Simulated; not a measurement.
**AlNH$_{5}$ClO$_{2}$: nudged elastic band**

System: AlNH$_{5}$ClO$_{2}$.
Method: RKS PBE-D4/def2-mTZVP.

It belongs to a series of runs on one base structure; here: band between the two ends. Figures and captions count atoms from 1; the log counts them from 0 in places.

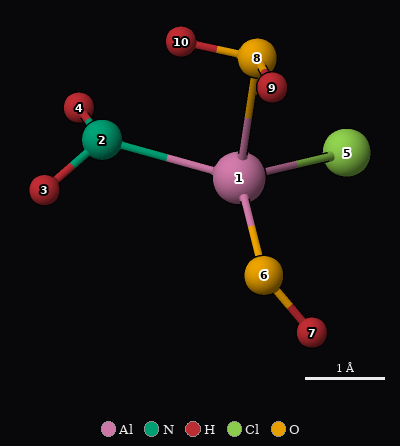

Figure 1. The input geometry (ball-and-stick view, seen at an oblique angle; atoms are numbered from 1 in the order of the input). Sticks mark near contacts. Bond lengths as drawn: Al–Cl 2.14 Å, Al–N 1.83 Å, Al–O 1.73 to 2.00 Å, H–N 1.02 Å and H–O 0.97 to 1.00 Å.

The input:
```yaml
crystal:
  periodic: [false, false, false]
  atoms:
    - { symbol: Al, position_ang: [-0.001841, -0.261642, 0.343585] }
    - { symbol: "N", position_ang: [0.056823, -0.002437, 2.152797] }
    - { symbol: H, position_ang: [-0.808149, 0.234865, 2.642323] }
    - { symbol: H, position_ang: [0.810289, 0.550196, 2.564291] }
    - { symbol: Cl, position_ang: [1.537739, 0.618382, -0.849081] }
    - { symbol: O, position_ang: [-1.555131, -0.588287, -0.352548] }
    - { symbol: H, position_ang: [-1.846718, -0.148618, -1.165698] }
    - { symbol: O, position_ang: [0.501421, -2.174645, 0.616709] }
    - { symbol: H, position_ang: [-0.251818, -2.724834, 0.31548] }
    - { symbol: H, position_ang: [0.419183, -2.092877, 1.604941] }
basis:
  gaussian: { orbitals: def2-mTZVP }
hamiltonian:
  xc: pbe
  dispersion: d4
neb:
  order_check: false
  images: 7
  f_tol: 0.03
  max_iterations: 60
  final_atoms:
    - { symbol: Al, position_ang: [-0.06697932, -0.72746548, 0.14108542] }
    - { symbol: "N", position_ang: [0.01930101, -0.25747638, 2.10257805] }
    - { symbol: H, position_ang: [-0.81591181, 0.2873354, 2.34520152] }
    - { symbol: H, position_ang: [0.8455027, 0.29782788, 2.34658974] }
    - { symbol: Cl, position_ang: [1.6215263, 0.35648314, -0.66495237] }
    - { symbol: O, position_ang: [-1.64581727, -0.04078527, -0.06076178] }
    - { symbol: H, position_ang: [-2.13631557, -0.10770334, -0.89368425] }
    - { symbol: O, position_ang: [0.12426316, -2.45064071, 0.16418716] }
    - { symbol: H, position_ang: [0.88922942, -2.8419067, -0.28616377] }
    - { symbol: H, position_ang: [0.02699939, -1.10556554, 2.67871927] }
  initial_path:
    images:
      - { positions_ang: [[-0.001841, -0.261642, 0.343585], [0.056823, -0.002437, 2.152797], [-0.808149, 0.234865, 2.642323], [0.810289, 0.550196, 2.564291], [1.537739, 0.618382, -0.849081], [-1.555131, -0.588287, -0.352548], [-1.846718, -0.148618, -1.165698], [0.501421, -2.174645, 0.616709], [-0.251818, -2.724834, 0.31548], [0.419183, -2.092877, 1.604941]] }
      - { positions_ang: [[-0.00815152, -0.19026086, 0.26196088], [0.04147758, -0.0110343, 2.18613895], [-0.82310477, 0.08917746, 2.68589951], [0.82505992, 0.47411805, 2.62703554], [1.62633844, 0.4914148, -0.91558552], [-1.56051894, -0.44063087, -0.47902796], [-1.89988379, -0.32752932, -1.04134278], [0.49427754, -2.10700046, 0.61670948], [-0.22509509, -2.68533634, 0.27919349], [0.39139863, -1.88281517, 1.65181741]] }
      - { positions_ang: [[-0.01446204, -0.11887972, 0.18033676], [0.02613215, -0.01963159, 2.21948089], [-0.83806054, -0.05651008, 2.72947602], [0.83983085, 0.39804011, 2.68978009], [1.71493788, 0.3644476, -0.98209005], [-1.56590687, -0.29297474, -0.60550793], [-1.95304958, -0.50644064, -0.91698757], [0.48713408, -2.03935591, 0.61670997], [-0.19837217, -2.64583869, 0.24290699], [0.36361426, -1.67275334, 1.69869382]] }
      - { positions_ang: [[-0.02077257, -0.04749858, 0.09871264], [0.01078673, -0.02822889, 2.25282284], [-0.85301631, -0.20219762, 2.77305253], [0.85460177, 0.32196216, 2.75252463], [1.80353731, 0.2374804, -1.04859457], [-1.57129481, -0.1453186, -0.73198789], [-2.00621538, -0.68535196, -0.79263235], [0.47999062, -1.97171137, 0.61671045], [-0.17164926, -2.60634103, 0.20662048], [0.33582989, -1.46269151, 1.74557023]] }
      - { positions_ang: [[-0.02708309, 0.02388256, 0.01708852], [-0.00455869, -0.03682618, 2.28616478], [-0.86797208, -0.34788515, 2.81662904], [0.86937269, 0.24588421, 2.81526917], [1.89213675, 0.1105132, -1.11509909], [-1.57668275, 0.00233753, -0.85846785], [-2.05938117, -0.86426328, -0.66827713], [0.47284716, -1.90406682, 0.61671093], [-0.14492635, -2.56684338, 0.17033398], [0.30804552, -1.25262968, 1.79244664]] }
      - { positions_ang: [[-0.03705715, -0.16395445, 0.04808774], [0.00140623, -0.09198873, 2.2402681], [-0.85495701, -0.18908002, 2.69877216], [0.86340519, 0.25887013, 2.69809932], [1.82448414, 0.17200568, -1.00256241], [-1.59396638, -0.00844317, -0.65904133], [-2.07861477, -0.67512329, -0.72462891], [0.38570116, -2.04071029, 0.50357999], [0.11361259, -2.63560921, 0.05620954], [0.23778399, -1.21586364, 2.0140148]] }
      - { positions_ang: [[-0.04703121, -0.35179146, 0.07908697], [0.00737116, -0.14715128, 2.19437142], [-0.84194194, -0.03027488, 2.58091528], [0.85743769, 0.27185604, 2.58092946], [1.75683152, 0.23349817, -0.89002573], [-1.61125001, -0.01922387, -0.45961482], [-2.09784837, -0.48598331, -0.78098069], [0.29855516, -2.17735376, 0.39044905], [0.37215153, -2.70437504, -0.05791489], [0.16752246, -1.17909761, 2.23558296]] }
      - { positions_ang: [[-0.05700526, -0.53962847, 0.11008619], [0.01333608, -0.20231383, 2.14847474], [-0.82892688, 0.12853026, 2.4630584], [0.8514702, 0.28484196, 2.4637596], [1.68917891, 0.29499066, -0.77748905], [-1.62853364, -0.03000457, -0.2601883], [-2.11708197, -0.29684332, -0.83733247], [0.21140916, -2.31399723, 0.2773181], [0.63069048, -2.77314087, -0.17203933], [0.09726092, -1.14233157, 2.45715112]] }
      - { positions_ang: [[-0.06697932, -0.72746548, 0.14108542], [0.01930101, -0.25747638, 2.10257805], [-0.81591181, 0.2873354, 2.34520152], [0.8455027, 0.29782788, 2.34658974], [1.6215263, 0.35648314, -0.66495237], [-1.64581727, -0.04078527, -0.06076178], [-2.13631557, -0.10770334, -0.89368425], [0.12426316, -2.45064071, 0.16418716], [0.88922942, -2.8419067, -0.28616377], [0.02699939, -1.10556554, 2.67871927]] }
```

Launch command:
```bash
dft run input.yaml --threads 4 --pin off --max-ram 5120MiB --backend cpu --events-out ev --progress --plain --runs-dir out
```

Log:
```
Engine: dft, aarch64-unknown-linux-gnu
Functional definition: PBE
  parameter kappa = 0.804
  parameter beta = 0.06672455060314922
  exchange = pbe_x(kappa = kappa, mu = beta*pi^2/3)
  correlation = pbe_c(beta = beta)
1122 factors; their error is unknown
mean field evaluation 1: about -24757.3037 eV, gradient 1.1e2 eV
mean field evaluation 2: about -24671.2232 eV, gradient 2.1e2 eV
mean field evaluation 4: about -24776.7323 eV, gradient 2.7e1 eV
mean field evaluation 8: about -24777.8944 eV, gradient 2.3e-1 eV
mean field evaluation 16: about -24777.8593 eV, gradient 2.7e-4 eV
mean field -24777.85926395 eV, -910.5695329140 hartree, gradient 7.3e-5 eV, S^2 0.000000; 0 other end points of the search recorded, 0 dependent functions left out
the calculation of the forces begins
reference -24777.85930805 eV, -910.5695345346 hartree; 29, 29 occupied and 97, 97 virtual orbitals, 1122 factors
1122 factors; their error is unknown
mean field evaluation 32: about -24778.8179 eV, gradient 1.2e-3 eV
mean field -24778.81786513 eV, -910.6047608575 hartree, gradient 6.4e-5 eV, S^2 0.000000; 0 other end points of the search recorded, 0 dependent functions left out
[... from here on the field's lines of each further geometry are left out, up to the last ...]
NEB iter   1: max|band force component| = 9.086e1 eV/Å  barrier→ = 16.1336 eV  barrier← = 17.0939 eV  Δτ_max = 0.2000 Å  (263 SCF iters)
NEB iter   2: max|band force component| = 1.008e1 eV/Å  barrier→ = 1.2626 eV  barrier← = 2.2229 eV  Δτ_max = 0.2000 Å  (246 SCF iters)
NEB iter   3: max|band force component| = 7.211e0 eV/Å  barrier→ = 0.7576 eV  barrier← = 1.7179 eV  Δτ_max = 0.1671 Å  (212 SCF iters)
NEB iter   4: max|band force component| = 2.916e0 eV/Å  barrier→ = 0.4105 eV  barrier← = 1.3708 eV  Δτ_max = 0.1572 Å  (203 SCF iters)
NEB iter   5: max|band force component| = 9.344e-1 eV/Å  barrier→ = 0.2766 eV  barrier← = 1.2369 eV  Δτ_max = 0.1825 Å  (207 SCF iters)
NEB iter   6: max|band force component| = 6.802e-1 eV/Å  barrier→ = 0.2357 eV  barrier← = 1.1960 eV  Δτ_max = 0.1908 Å  (206 SCF iters)
NEB iter   7: max|band force component| = 8.798e-1 eV/Å  barrier→ = 0.2148 eV  barrier← = 1.1751 eV  Δτ_max = 0.0977 Å  (215 SCF iters)
NEB iter   8: max|band force component| = 5.941e-1 eV/Å  barrier→ = 0.1869 eV  barrier← = 1.1472 eV  Δτ_max = 0.1004 Å  (208 SCF iters)
NEB iter   9: max|band force component| = 2.918e-1 eV/Å  barrier→ = 0.1642 eV  barrier← = 1.1245 eV  CI = image 2  Δτ_max = 0.1588 Å  (205 SCF iters)
NEB iter  10: max|band force component| = 1.177e0 eV/Å  barrier→ = 0.2100 eV  barrier← = 1.1703 eV  CI = image 2  Δτ_max = 0.0792 Å  (212 SCF iters)
NEB iter  11: max|band force component| = 3.243e-1 eV/Å  barrier→ = 0.1867 eV  barrier← = 1.1470 eV  CI = image 2  Δτ_max = 0.1559 Å  (205 SCF iters)
NEB iter  12: max|band force component| = 4.762e-1 eV/Å  barrier→ = 0.1565 eV  barrier← = 1.1168 eV  CI = image 2  Δτ_max = 0.0792 Å  (210 SCF iters)
NEB iter  13: max|band force component| = 2.336e-1 eV/Å  barrier→ = 0.1496 eV  barrier← = 1.1098 eV  CI = image 2  Δτ_max = 0.1580 Å  (203 SCF iters)
NEB iter  14: max|band force component| = 2.379e-1 eV/Å  barrier→ = 0.1251 eV  barrier← = 1.0853 eV  CI = image 2  Δτ_max = 0.1553 Å  (213 SCF iters)
NEB iter  15: max|band force component| = 2.029e-1 eV/Å  barrier→ = 0.1042 eV  barrier← = 1.0645 eV  CI = image 2  Δτ_max = 0.1559 Å  (206 SCF iters)
NEB iter  16: max|band force component| = 2.175e-1 eV/Å  barrier→ = 0.0909 eV  barrier← = 1.0512 eV  CI = image 2  Δτ_max = 0.0791 Å  (217 SCF iters)
NEB iter  17: max|band force component| = 1.561e-1 eV/Å  barrier→ = 0.0857 eV  barrier← = 1.0459 eV  CI = image 2  Δτ_max = 0.0778 Å  (205 SCF iters)
NEB iter  18: max|band force component| = 1.739e-1 eV/Å  barrier→ = 0.0820 eV  barrier← = 1.0423 eV  CI = image 2  Δτ_max = 0.0395 Å  (207 SCF iters)
NEB iter  19: max|band force component| = 7.072e-2 eV/Å  barrier→ = 0.0809 eV  barrier← = 1.0411 eV  CI = image 2  Δτ_max = 0.0779 Å  (206 SCF iters)
NEB iter  20: max|band force component| = 1.188e-1 eV/Å  barrier→ = 0.0800 eV  barrier← = 1.0403 eV  CI = image 2  Δτ_max = 0.0392 Å  (207 SCF iters)
NEB iter  21: max|band force component| = 5.213e-2 eV/Å  barrier→ = 0.0799 eV  barrier← = 1.0401 eV  CI = image 2  Δτ_max = 0.0392 Å  (210 SCF iters)
NEB iter  22: max|band force component| = 4.246e-2 eV/Å  barrier→ = 0.0798 eV  barrier← = 1.0401 eV  CI = image 2  Δτ_max = 0.0391 Å  (196 SCF iters)
NEB iter  23: max|band force component| = 7.421e-2 eV/Å  barrier→ = 0.0798 eV  barrier← = 1.0401 eV  CI = image 2  Δτ_max = 0.0197 Å  (196 SCF iters)
NEB iter  24: max|band force component| = 9.078e-2 eV/Å  barrier→ = 0.0798 eV  barrier← = 1.0401 eV  CI = image 2  Δτ_max = 0.0098 Å  (190 SCF iters)
the calculation of the forces begins
reference -24778.81376908 eV, -910.6046103306 hartree; 29, 29 occupied and 97, 97 virtual orbitals, 1122 factors
1122 factors; their error is unknown
mean field evaluation 1472: about -24775.4730 eV, gradient 3.4e1 eV
mean field -24777.77888139 eV, -910.5665789093 hartree, gradient 4.3e-5 eV, S^2 0.000000; 1 other end points of the search recorded, 0 dependent functions left out
the calculation of the forces begins
reference -24777.77892551 eV, -910.5665805307 hartree; 29, 29 occupied and 97, 97 virtual orbitals, 1122 factors
NEB iter  25: max|band force component| = 2.967e-2 eV/Å  barrier→ = 0.0798 eV  barrier← = 1.0401 eV  CI = image 2  Δτ_max = 0.0000 Å  (377 SCF iters)
```

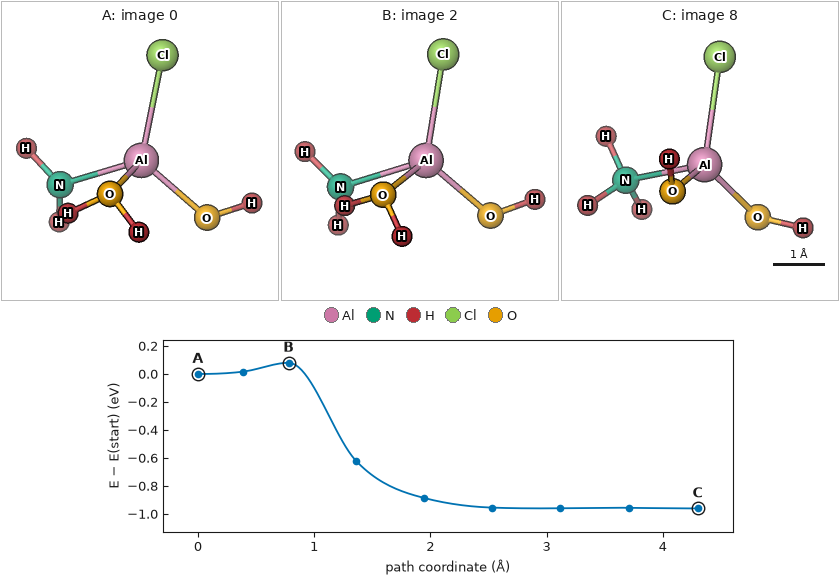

Figure 2. Images of the last band (counted from 0; ball-and-stick, seen at a tilt) above the energy along the path; the line is a cubic interpolation that uses the forces. The highest image is number 2, 0.080 eV above the start and 1.040 eV above the end (the climbing image); the end lies 0.960 eV below the start. The path is 4.30 Å long. The band converged in 25 iterations.

```
Total energy: -24777.98503586 eV, -910.5741549463 hartree
Atom 0 at    -0.013066    -0.361507     0.193835 Å, force    -0.000029     0.000724    -0.001696 eV/Å
Atom 1 at     0.088063    -0.171034     2.079696 Å, force     0.000314    -0.000139     0.001457 eV/Å
Atom 2 at    -0.765691     0.039951     2.600171 Å, force    -0.000162    -0.000054    -0.000023 eV/Å
Atom 3 at     0.861001     0.337159     2.513286 Å, force     0.000094     0.000030    -0.000234 eV/Å
Atom 4 at     1.526383     0.602612    -0.920460 Å, force    -0.000370    -0.000178     0.000220 eV/Å
Atom 5 at    -1.621587    -0.472563    -0.414187 Å, force     0.000789    -0.001970     0.003085 eV/Å
Atom 6 at    -1.883704    -0.027505    -1.234473 Å, force    -0.000686     0.001780    -0.003063 eV/Å
Atom 7 at     0.499517    -2.130251     0.729167 Å, force     0.000051    -0.000518     0.000809 eV/Å
Atom 8 at    -0.172303    -2.826229     0.600024 Å, force    -0.000007     0.000316    -0.000160 eV/Å
Atom 9 at     0.343185    -1.580530     1.725739 Å, force     0.000007     0.000009    -0.000395 eV/Å
Dipole moment:    -0.343571    -0.220004     0.482800 e Å
this run last wrote the band of iteration 25 to [file]
```

The last band as extended XYZ (Å, eV, eV/Å):
```
10
Properties=species:S:1:pos:R:3:forces:R:3 image=0 energy=-24778.06482
Al   -0.0018   -0.2616    0.3436   -0.0009  -0.0041   0.0006
N     0.0568   -0.0024    2.1528   -0.0143   0.0139   0.0034
H    -0.8081    0.2349    2.6423    0.0224  -0.0070  -0.0071
H     0.8103    0.5502    2.5643   -0.0074  -0.0084  -0.0008
Cl    1.5377    0.6184   -0.8491    0.0008   0.0017   0.0008
O    -1.5551   -0.5883   -0.3525    0.0011   0.0002  -0.0029
H    -1.8467   -0.1486   -1.1657   -0.0032   0.0014  -0.0004
O     0.5014   -2.1746    0.6167   -0.0143  -0.0078   0.0170
H    -0.2518   -2.7248    0.3155    0.0091   0.0087  -0.0009
H     0.4192   -2.0929    1.6049    0.0068   0.0014  -0.0096
10
Properties=species:S:1:pos:R:3:forces:R:3 image=1 energy=-24778.04797
Al   -0.0207   -0.2838    0.2771   -0.0019   0.0195   0.0214
N     0.0653   -0.0895    2.1146   -0.0039   0.0266   0.0081
H    -0.7909    0.1292    2.6265   -0.0039   0.0319   0.0052
H     0.8295    0.4355    2.5418   -0.0055   0.0305   0.0036
Cl    1.5244    0.6186   -0.8864    0.0011  -0.0052   0.0040
O    -1.5976   -0.5109   -0.3898    0.0056  -0.0115   0.0070
H    -1.8645   -0.0694   -1.2108    0.0058  -0.0142   0.0055
O     0.5104   -2.1559    0.6736    0.0016  -0.0084  -0.0121
H    -0.1987   -2.8009    0.4800   -0.0137   0.0055  -0.0255
H     0.4045   -1.8629    1.6463    0.0148  -0.0747  -0.0171
10
Properties=species:S:1:pos:R:3:forces:R:3 image=2 energy=-24777.98499
Al   -0.0131   -0.3615    0.1938    0.0000   0.0007  -0.0017
N     0.0881   -0.1710    2.0797    0.0003  -0.0001   0.0015
H    -0.7657    0.0400    2.6002   -0.0002  -0.0001   0.0000
H     0.8610    0.3372    2.5133    0.0001   0.0000  -0.0002
Cl    1.5264    0.6026   -0.9205   -0.0004  -0.0002   0.0002
O    -1.6216   -0.4726   -0.4142    0.0008  -0.0020   0.0031
H    -1.8837   -0.0275   -1.2345   -0.0007   0.0018  -0.0031
O     0.4995   -2.1303    0.7292    0.0001  -0.0005   0.0008
H    -0.1723   -2.8262    0.6000    0.0000   0.0003  -0.0002
H     0.3432   -1.5805    1.7257    0.0000   0.0000  -0.0004
10
Properties=species:S:1:pos:R:3:forces:R:3 image=3 energy=-24778.68871
Al    0.0038   -0.5493    0.0983    0.0324  -0.3122  -0.1564
N     0.1109   -0.2068    2.0728    0.0309  -0.0729  -0.0062
H    -0.7515    0.0101    2.5801    0.0093  -0.0673  -0.0328
H     0.8804    0.3328    2.4778    0.0193  -0.0234  -0.0421
Cl    1.5023    0.6065   -0.9008   -0.0239   0.0208   0.0585
O    -1.6477   -0.4405   -0.3897   -0.0319   0.0709   0.0227
H    -1.8981   -0.0092   -1.2208   -0.0069   0.0482   0.0205
O     0.5001   -2.1914    0.5780   -0.0064  -0.1035  -0.2640
H    -0.1612   -2.8951    0.4879    0.0216  -0.1140  -0.2087
H     0.3227   -1.2471    2.0892   -0.0444   0.5533   0.6084
10
Properties=species:S:1:pos:R:3:forces:R:3 image=4 energy=-24778.95074
Al   -0.0119   -0.6705    0.1072   -0.0019  -0.0484  -0.0003
N     0.1206   -0.2063    2.0756    0.0024   0.0063   0.0012
H    -0.7617    0.0691    2.5179   -0.0084   0.0326  -0.0296
H     0.8491    0.4535    2.3642   -0.0151   0.0503  -0.0455
Cl    1.4496    0.6052   -0.8262   -0.0099  -0.0148   0.0321
O    -1.6713   -0.4238   -0.3191   -0.0019   0.0061   0.0205
H    -1.9036    0.0702   -1.1205    0.0067   0.0330   0.0313
O     0.4874   -2.3031    0.4707   -0.0086  -0.0495  -0.0305
H    -0.0713   -3.0413    0.1860    0.0238  -0.0593  -0.1142
H     0.3749   -1.1429    2.4168    0.0128   0.0437   0.1350
10
Properties=species:S:1:pos:R:3:forces:R:3 image=5 energy=-24779.01929
Al   -0.0244   -0.7622    0.1405    0.0059  -0.0117   0.0092
N     0.0966   -0.2223    2.0863    0.0046  -0.0044   0.0014
H    -0.8324   -0.0241    2.4729   -0.0040  -0.0022  -0.0095
H     0.6891    0.5980    2.2510   -0.0044  -0.0001  -0.0082
Cl    1.4663    0.5342   -0.7382   -0.0027  -0.0082  -0.0001
O    -1.6662   -0.4024   -0.2839    0.0056   0.0061   0.0080
H    -1.8403    0.2431   -0.9864   -0.0083   0.0122   0.0003
O     0.4135   -2.4139    0.4421   -0.0260   0.0102   0.0124
H     0.0679   -3.1257   -0.1174    0.0253  -0.0128  -0.0199
H     0.4916   -1.0147    2.6057    0.0039   0.0111   0.0062
10
Properties=species:S:1:pos:R:3:forces:R:3 image=6 energy=-24779.02408
Al   -0.0648   -0.7735    0.1497   -0.0008  -0.0070  -0.0007
N     0.0546   -0.2417    2.0923    0.0063  -0.0012   0.0092
H    -0.8332    0.1601    2.4110   -0.0050   0.0009   0.0036
H     0.7957    0.4421    2.2761    0.0008  -0.0011  -0.0008
Cl    1.4262    0.4768   -0.7956   -0.0064   0.0011   0.0017
O    -1.7065   -0.3462   -0.2113    0.0143  -0.0133   0.0017
H    -1.8846    0.2792   -0.9301   -0.0106   0.0179  -0.0145
O     0.3542   -2.4251    0.4666    0.0032  -0.0117   0.0059
H     0.4709   -3.0812   -0.2366   -0.0044   0.0086  -0.0011
H     0.2493   -1.0806    2.6508    0.0026   0.0057  -0.0050
10
Properties=species:S:1:pos:R:3:forces:R:3 image=7 energy=-24779.02079
Al   -0.0808   -0.7640    0.1523    0.0009  -0.0004  -0.0089
N     0.0226   -0.2605    2.1020   -0.0076   0.0112   0.0011
H    -0.8996    0.0635    2.4147    0.0069  -0.0003  -0.0016
H     0.6964    0.4913    2.2798    0.0003   0.0022  -0.0007
Cl    1.5569    0.3134   -0.7610    0.0057  -0.0028   0.0005
O    -1.6670   -0.1048   -0.0792   -0.0107   0.0044   0.0106
H    -1.9996    0.1539   -0.9515    0.0050  -0.0083  -0.0020
O     0.1578   -2.4741    0.3125   -0.0049   0.0012  -0.0118
H     0.7816   -2.9384   -0.2662    0.0035   0.0028   0.0054
H     0.2935   -1.0702    2.6694    0.0010  -0.0101   0.0075
10
Properties=species:S:1:pos:R:3:forces:R:3 image=8 energy=-24779.02510
Al   -0.0670   -0.7275    0.1411   -0.0157  -0.0014   0.0053
N     0.0193   -0.2575    2.1026   -0.0059   0.0042   0.0009
H    -0.8159    0.2873    2.3452    0.0001   0.0020   0.0000
H     0.8455    0.2978    2.3466    0.0034   0.0005  -0.0007
Cl    1.6215    0.3565   -0.6650    0.0128   0.0069  -0.0068
O    -1.6458   -0.0408   -0.0608    0.0016  -0.0013   0.0007
H    -2.1363   -0.1077   -0.8937   -0.0023   0.0007   0.0001
O     0.1243   -2.4506    0.1642    0.0122   0.0001  -0.0061
H     0.8892   -2.8419   -0.2862   -0.0056  -0.0057   0.0034
H     0.0270   -1.1056    2.6787   -0.0005  -0.0060   0.0032
```

Key numbers:

| quantity | value |
| --- | --- |
| outcome | converged |
| highest image above the start | 0.080 eV |
| highest image above the end | 1.040 eV |
| hardware | 4 threads of Arm Neoverse V2, 24 GiB of memory available, shared host |
| wall time | 3.4 min (CPU time 13 min) |
| peak memory | 0.18 GiB |

Notes:

Whether the highest image is a saddle point, and of what order, was not checked.
